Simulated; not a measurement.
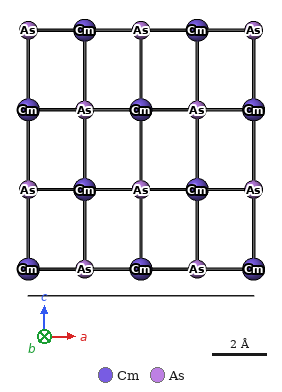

This is the input geometry for a relaxation of a slab of composition CmAs (cut from the Fm-3m phase). A ball-and-stick model of the 2 × 1 repeat of the cell, outlined in the plane, without the vacuum, seen along the b axis.

The slab is the (1 0 0) face of CmAs.

Computed with DFT PBE+U, scalar-relativistic, plane waves, PAW.

Input file:
```yaml
crystal:
  lattice:
    - [4.219746759, 0.0, 0.0]
    - [0.0, 4.219746759, 0.0]
    - [0.0, 0.0, 23.9514346446]
  atoms:
    - { symbol: Cm, position: [0.0, 0.0, 0.3131336436], spin: 7.53 }
    - { symbol: As, position: [0.5, 0.5, 0.3131336436], spin: -0.15 }
    - { symbol: Cm, position: [0.5, 0.5, 0.4377112145], spin: 7.53 }
    - { symbol: As, position: [0.0, 0.0, 0.4377112145], spin: -0.15 }
    - { symbol: Cm, position: [0.0, 0.0, 0.5622887855], spin: 7.53 }
    - { symbol: As, position: [0.5, 0.5, 0.5622887855], spin: -0.15 }
    - { symbol: Cm, position: [0.5, 0.5, 0.6868663564], spin: 7.53 }
    - { symbol: As, position: [0.0, 0.0, 0.6868663564], spin: -0.15 }
basis:
  ecutwfc: 420
kpoints:
  mp_grid: { grid: [6, 6, 1] }
hamiltonian:
  xc: pbe
  hubbard: { sites: [{ species: Cm, l: f, u_eff: 4.0 }] }
scf:
  occupations: { method: gaussian, width: 0.1 }
  lower_state_search: "off"
output:
  forces: true
  eigenvalues: true
  populations: true
  write_density: true
  write_potential: true
  elf: true
  volumetric_format: npy
magnetization:
  spin_polarized: true
relax:
  adjacent_minimum: "off"
  f_tol: 0.02
  max_steps: 60
efield:
  axis: 3
  dipole_correction: true
  ramp_width: 0.04
checkpoint:
  read: start.run
  write: ck
  compress: false
  write_wavefunctions: false
  write_every: 100000
```

Command:
```bash
dft run input.yaml --threads 4 --pin off --max-ram 10240MiB --backend cpu --events-out ev --progress --plain --runs-dir out
```

What does the optimiser find from here?

The largest moves relative to the structure's centre, 0.11 Å, are those of Cm1 and Cm7. Cm7 goes along the normal (−c). Largest moves by element: Cm 0.11 Å, As 0.05 Å. The cell doesn't change. Near-neighbour distances that change, for instance: As6–Cm7 2.984 → 2.893 Å, As2–Cm3 2.984 → 3.018 Å, Cm1–As2 2.984 → 2.988 Å. Bond angles that change, for instance: As2–Cm1–As2 180.0° → 173.9°, Cm1–As2–Cm1 180.0° → 173.9°, As2–Cm1–As4 90.0° → 93.0°. Over 2 accepted moves (3 points after the start) the energy falls by 83.5 meV per cell of the calculation. Largest force component: 0.63 eV/Å at the start, 0.016 eV/Å at the end. 1 step only repeated the SCF at the same geometry. The run may lie on a higher electronic state than the lowest, so the end point isn't shown to be the ground-state structure. Cost: 41 s on 4 threads of Intel(R) Xeon(R) 6975P-C (Granite Rapids), on a shared host, peak memory 1.7 GiB.

Step by step:

```
step  E − E(0), meV/atom  largest force component, eV/Å                         note
   0                0.00                         0.6277                             
   1               -0.19                         0.7381                             
   2              -10.43                         0.0171                             
   3              -10.43                         0.0163  same geometry, SCF repeated
```

Final geometry:

```
CELL_PARAMETERS angstrom
4.21975 0.00000 0.00000
0.00000 4.21975 0.00000
0.00000 0.00000 23.95143
ATOMIC_POSITIONS crystal
Cm 0.00000 0.00000 0.31768
As 0.50000 0.50000 0.31108
Cm 0.50000 0.50000 0.43710
As 0.00000 0.00000 0.43847
Cm 0.00000 0.00000 0.56290
As 0.50000 0.50000 0.56153
Cm 0.50000 0.50000 0.68232
As 0.00000 0.00000 0.68892
```

The end point in the same view:

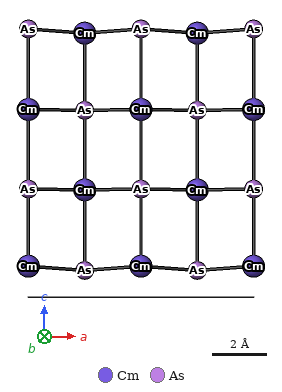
